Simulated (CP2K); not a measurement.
**CH5BFNOSi (SMILES N=C(BO)[SiH2]F): IPEA1-xTB**

Aim: the energy change on altering one bond length of CH5BFNOSi at IPEA1-xTB, from 2 runs. 

The results are computed with CP2K 2026.2.

**1. Starting point**

CH5BFNOSi has 11 atoms, charge 0, and is taken as a singlet. SMILES: `N=C(BO)[SiH2]F`. Geometry: a rough force-field guess.

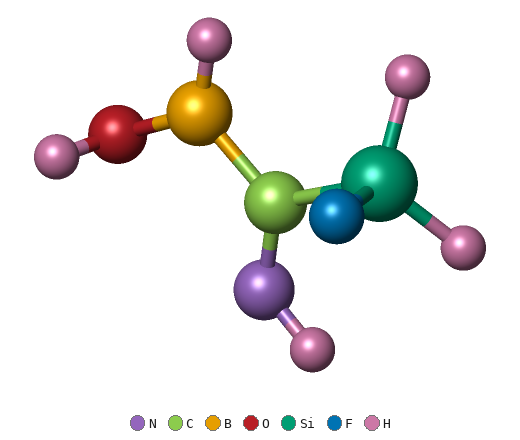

Viewed from a chosen angle; nitrogen purple, carbon green, boron amber, oxygen red, silicon teal, fluorine blue, hydrogen pink.

**2. Energy and forces at IPEA1-xTB**

Contents of molecule.pdb:

```
HETATM    1 N    MOL A   1       1.629  -0.112   0.517  1.00  0.00           N
HETATM    2 C    MOL A   1       0.368  -0.124   0.074  1.00  0.00           C
HETATM    3 B    MOL A   1      -0.738  -0.919   0.869  1.00  0.00           B
HETATM    4 O    MOL A   1      -0.260  -1.625   2.098  1.00  0.00           O
HETATM    5 Si   MOL A   1      -0.133   0.795  -1.464  1.00  0.00          SI
HETATM    6 F    MOL A   1      -0.641   2.368  -1.019  1.00  0.00           F
HETATM    7 H    MOL A   1       2.334   0.471   0.012  1.00  0.00           H
HETATM    8 H    MOL A   1      -1.785  -0.940   0.497  1.00  0.00           H
HETATM    9 H    MOL A   1      -0.468  -0.962   2.872  1.00  0.00           H
HETATM   10 H    MOL A   1       1.008   0.898  -2.346  1.00  0.00           H
HETATM   11 H    MOL A   1      -1.249   0.094  -2.090  1.00  0.00           H
END
```

Contents of gas.inp:

```
&GLOBAL
   PROJECT gas
   RUN_TYPE ENERGY_FORCE
   PRINT_LEVEL MEDIUM
&END GLOBAL

&FORCE_EVAL
   METHOD QUICKSTEP
   &DFT
      ! Quickstep
      &QS
         METHOD XTB
         EPS_DEFAULT 1.0E-10
         &XTB
            GFN_TYPE TBLITE
            &TBLITE
               METHOD IPEA1
            &END TBLITE
            CHECK_ATOMIC_CHARGES F
         &END XTB
      &END QS
      &POISSON
         PERIODIC NONE
         POISSON_SOLVER ANALYTIC
      &END POISSON
      &SCF
         SCF_GUESS ATOMIC
         EPS_SCF 1.0E-06
         MAX_SCF 150
         ADDED_MOS 2
         &DIAGONALIZATION
            ALGORITHM STANDARD
         &END DIAGONALIZATION
         &MIXING
            METHOD DIRECT_P_MIXING
            ALPHA 0.4
         &END MIXING
         &SMEAR ON
            METHOD FERMI_DIRAC
            ELECTRONIC_TEMPERATURE [K] 300
         &END SMEAR
      &END SCF
      &PRINT
         &MOMENTS
            PERIODIC F
            REFERENCE COM
            MAX_MOMENT 1
         &END MOMENTS
         &MO ON
            ENERGIES T
            OCCUPATION_NUMBERS T
            NDIGITS 6
            &EACH
               QS_SCF 0
            &END EACH
            ADD_LAST NUMERIC
         &END MO
         &HIRSHFELD OFF
         &END HIRSHFELD
      &END PRINT
   &END DFT
   &SUBSYS
      &CELL
         ABC 14.1 14 15.2
         PERIODIC NONE
      &END CELL
      &TOPOLOGY
         COORD_FILE_NAME molecule.pdb
         COORD_FILE_FORMAT PDB
         CONN_FILE_FORMAT OFF
         &CENTER_COORDINATES
         &END CENTER_COORDINATES
      &END TOPOLOGY
   &END SUBSYS
   ! extra output
   &PRINT
      &FORCES ON
      &END FORCES
   &END PRINT
&END FORCE_EVAL
```

On the command line:

```console
$ OMP_NUM_THREADS=1 cp2k.psmp -i gas.inp > gas.out 2>&1
```

Log:

```text
CP2K| version string:                                       CP2K version 2026.2
 CP2K| Input file name                                                   gas.inp

 GLOBAL| Basis set file name                                           BASIS_SET
 GLOBAL| Potential file name                                           POTENTIAL
 GLOBAL| Coordinate file name                                       molecule.pdb
 GLOBAL| Method name                                                        CP2K
 GLOBAL| Project name                                                        gas
 GLOBAL| Run type                                                   ENERGY_FORCE
 GLOBAL| FFT library                                                       FFTW3
 GLOBAL| Diagonalization library                                       ScaLAPACK
 GLOBAL| Global print level                                               MEDIUM
 GLOBAL| Total number of message passing processes                             1
 GLOBAL| Number of threads for this process                                    1
 GLOBAL| CPU model name                          Intel(R) Xeon(R) Platinum 8488C

[... 45 lines left out ...]
 xTB| tblite SCC mixer min weight:                                     1.000E+00
[... 1 line left out ...]
 xTB| tblite SCC mixer weight factor:                                  1.000E-02
[... 200 lines left out ...]
  *** SCF run converged in    18 steps ***
[... 2 lines left out ...]
  Repulsive potential energy:                                   0.17992030141323
[... 1 line left out ...]
  Self-consistent dispersion energy:                            0.00000000000000
[... 2 lines left out ...]
  Electronic entropic energy:                                  -0.00000000000000
[... 2 lines left out ...]
  Total energy:                                               -22.67210182647533
[... 12 lines left out ...]
 TB_DIPOLE| Dipole type                                             non-periodic
[... 1 line left out ...]
 TB_DIPOLE| Moment [a.u.]           0.06310171       0.22828111      -0.34017518
[... 1 line left out ...]
 TB_DIPOLE| Derivative [a.u.]       0.00000000       0.00000000       0.00000000
[... 55 lines left out ...]
 -------------------------------------------------------------------------------
```

Wall time 1.3 s (1 thread of Intel Xeon Platinum 8488C (Sapphire Rapids), shared host); peak memory 0.19 GiB.

**3. The distorted shape at the same level**

molecule.pdb: that of step 2 with these lines changed.

```diff
@@ -1,2 +1,2 @@
-HETATM    1 N    MOL A   1       1.629  -0.112   0.517  1.00  0.00           N
+HETATM    1 N    MOL A   1       2.386  -0.105   0.782  1.00  0.00           N
 HETATM    2 C    MOL A   1       0.368  -0.124   0.074  1.00  0.00           C
@@ -6,3 +6,3 @@
 HETATM    6 F    MOL A   1      -0.641   2.368  -1.019  1.00  0.00           F
-HETATM    7 H    MOL A   1       2.334   0.471   0.012  1.00  0.00           H
+HETATM    7 H    MOL A   1       3.090   0.478   0.277  1.00  0.00           H
 HETATM    8 H    MOL A   1      -1.785  -0.940   0.497  1.00  0.00           H
```

Contents of qs.inp:

```
&GLOBAL
 PROJECT_NAME qs
 RUN_TYPE ENERGY_FORCE
 PRINT_LEVEL MEDIUM
&END
&FORCE_EVAL
 METHOD QS
 &DFT
  CHARGE 0
  MULTIPLICITY 1
  # Quickstep
  &QS
   METHOD XTB
   EPS_DEFAULT 1.0E-10
   &XTB
    GFN_TYPE TBLITE
    &TBLITE
     METHOD IPEA1
    &END
    CHECK_ATOMIC_CHARGES F
   &END
  &END
  &POISSON
   PERIODIC NONE
   POISSON_SOLVER ANALYTIC
  &END
  &SCF
   SCF_GUESS ATOMIC
   EPS_SCF 1.0E-06
   MAX_SCF 150
   ADDED_MOS 2
   &DIAGONALIZATION
    ALGORITHM STANDARD
   &END
   &MIXING
    METHOD DIRECT_P_MIXING
    ALPHA 0.4
   &END
   &SMEAR ON
    METHOD FERMI_DIRAC
    ELECTRONIC_TEMPERATURE [K] 300
   &END
  &END
  &PRINT
   &MOMENTS
    PERIODIC F
    REFERENCE COM
    MAX_MOMENT 1
   &END
   &MO ON
    ENERGIES T
    OCCUPATION_NUMBERS T
    NDIGITS 6
    &EACH
     QS_SCF 0
    &END
    ADD_LAST NUMERIC
   &END
   &HIRSHFELD OFF
   &END
  &END
 &END
 &SUBSYS
  &CELL
   ABC [angstrom] 14.9 14 15.2
   PERIODIC NONE
  &END
  &TOPOLOGY
   COORD_FILE_NAME molecule.pdb
   COORD_FILE_FORMAT PDB
   CONN_FILE_FORMAT OFF
   &CENTER_COORDINATES
   &END
  &END
 &END
 &PRINT
  &FORCES ON
  &END
 &END
&END
```

On the command line:

```console
$ OMP_NUM_THREADS=1 cp2k.psmp qs.inp > qs.out
```

Log:

```text
CP2K| version string:                                       CP2K version 2026.2
 CP2K| Input file name                                                    qs.inp

 GLOBAL| Basis set file name                                           BASIS_SET
 GLOBAL| Potential file name                                           POTENTIAL
 GLOBAL| Coordinate file name                                       molecule.pdb
 GLOBAL| Method name                                                        CP2K
 GLOBAL| Project name                                                         qs
 GLOBAL| Run type                                                   ENERGY_FORCE
 GLOBAL| FFT library                                                       FFTW3
 GLOBAL| Diagonalization library                                       ScaLAPACK
 GLOBAL| Global print level                                               MEDIUM
 GLOBAL| Total number of message passing processes                             1
 GLOBAL| Number of threads for this process                                    1
 GLOBAL| CPU model name                          Intel(R) Xeon(R) Platinum 8488C

[... 45 lines left out ...]
 xTB| tblite SCC mixer min weight:                                     1.000E+00
[... 1 line left out ...]
 xTB| tblite SCC mixer weight factor:                                  1.000E-02
[... 209 lines left out ...]
  *** SCF run converged in    27 steps ***
[... 2 lines left out ...]
  Repulsive potential energy:                                   0.14503043700645
[... 1 line left out ...]
  Self-consistent dispersion energy:                            0.00000000000000
[... 2 lines left out ...]
  Electronic entropic energy:                                  -0.00000002389324
[... 2 lines left out ...]
  Total energy:                                               -22.40346775029317
[... 12 lines left out ...]
 TB_DIPOLE| Dipole type                                             non-periodic
[... 1 line left out ...]
 TB_DIPOLE| Moment [a.u.]          -0.10817600       0.19686886      -0.39757023
[... 1 line left out ...]
 TB_DIPOLE| Derivative [a.u.]       0.00000000       0.00000000       0.00000000
[... 54 lines left out ...]
 -------------------------------------------------------------------------------
```

Run time: 1.2 s. Hardware: 1 thread of Intel Xeon Platinum 8488C (Sapphire Rapids), shared host; peak memory 0.19 GiB.

**4. Summary of results**

At IPEA1-xTB:

```
                                                         quantity         value
                                        first shape: total energy  -22.67210 Eh
           first shape: dipole moment (from atomic charges alone)        1.05 D
                                         first shape: HOMO energy     -11.24 eV
                                         first shape: LUMO energy      -9.41 eV
                                       first shape: HOMO–LUMO gap       1.83 eV
                            first shape: largest force on an atom    7.076 eV/Å
                                    distorted shape: total energy  -22.40347 Eh
       distorted shape: dipole moment (from atomic charges alone)        1.16 D
                                     distorted shape: HOMO energy     -12.29 eV
                                     distorted shape: LUMO energy     -11.53 eV
                                   distorted shape: HOMO–LUMO gap       0.76 eV
                        distorted shape: largest force on an atom    8.124 eV/Å
energy change with the N1–C2 bond stretched from 1.337 to 2.139 Å      7.310 eV
```

What this shows: One bond (distorted shape) is far stretched, which a spin-restricted single reference describes badly. With the N1–C2 bond stretched from 1.337 to 2.139 Å the energy rises by 7.31 eV (705 kJ/mol). The first shape isn't relaxed at this level, so the change isn't measured from a minimum. A restricted reference can't describe the breaking bond well at this length. The largest force (first shape) is 7.08 eV/Å: the shape isn't a stationary point for this species at this level. Mulliken charges (first shape) run from -0.33 on O4 to +0.32 on Si5.
